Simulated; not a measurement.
# Mo2N: the cost of one run

Method: DFT PBE+D3(BJ), scalar-relativistic, plane waves, PAW.

2 further runs of the same task are left out: 2 set aside as unsound or not needed.

## (1) The structure to begin with

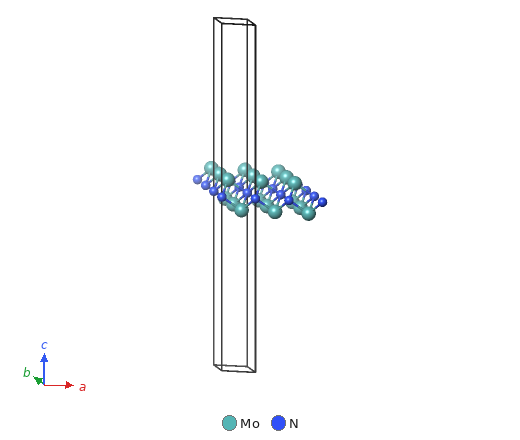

The starting structure, seen slightly off an axis (molybdenum teal, nitrogen blue). 3×3×1 cells are drawn. Atoms on the faces are drawn again on the opposite ones.

As a file:

```xyz
3
Lattice="2.9763 0.0000 0.0000 -1.4882 2.5776 0.0000 0.0000 0.0000 30.0000" Properties=species:S:1:pos:R:3 pbc="T T T"
Mo    0.0000    1.7184   16.2002
Mo    1.4882    0.8592   13.7998
N     0.0000    0.0000   15.0000
```

## (6) Setting up the map

Atoms count from 1 in the order of the input.

The upper layer of a bilayer is slid over the lower one; relaxed at each slide: nothing; the origin of the map has Mo5 above Mo1; the distance between the facing planes is held at 3.80 Å.

The axes are (1) slide of the upper layer along the first cell vector, from Mo5 above Mo1: 6 values from 0.000 to 0.833, periodic; (2) slide of the upper layer along the second cell vector, from Mo5 above Mo1: 6 values from 0.000 to 0.833, periodic.

Nothing else is relaxed. Points are written as (first, second).

The two vectors of the plane (Å): (2.772, 0.000, 0.000); (-1.386, 2.400, 0.000).

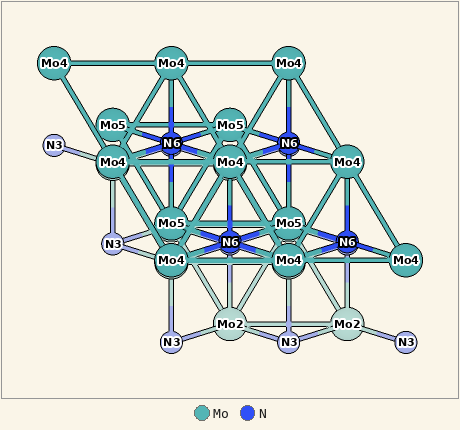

The geometry at (0/6, 0/6) of the map's two axes.

(The set-up runs are not shown.)

## (7) Point (0/6, 0/6) of the map's two axes

Contents of input.yaml:

```yaml
crystal:
  lattice:
    - [2.7716717729, 0.0, 0.0]
    - [-1.3858358865, 2.4003381663, 0.0]
    - [0.0, 0.0, 23.141747584]
  atoms:
    - { symbol: Mo, position: [0.3333333333, 0.6666666667, 0.3163492198] }
    - { symbol: Mo, position: [0.6666666667, 0.3333333333, 0.1944537673] }
    - { symbol: "N", position: [0.0, 0.0, 0.2554014935] }
    - { symbol: Mo, position: [0.0, 1.0, 0.6024500757] }
    - { symbol: Mo, position: [0.3333333333, 0.6666666667, 0.4805546233] }
    - { symbol: "N", position: [-0.3333333333, 0.3333333333, 0.5415023495] }
basis:
  ecutwfc: 420
kpoints:
  mp_grid: { grid: [12, 12, 1] }
hamiltonian:
  xc: pbe
  pseudopotentials: { kind: paw, paw: { folder: soft_1 } }
  dispersion: d3bj
scf:
  occupations: { method: gaussian, width: 0.1 }
output:
  forces: true
  eigenvalues: true
efield:
  axis: 3
  dipole_correction: true
  ramp_width: 0.04
```

Run with:

```
> dft run input.yaml --threads 2 --pin off --max-ram 6144MiB --backend cpu --events-out ev --progress --plain --runs-dir out
```

What time and memory should one allow on 2 threads of Arm Neoverse N1, shared host?

About 14 s, with a peak of 0.39 GiB.
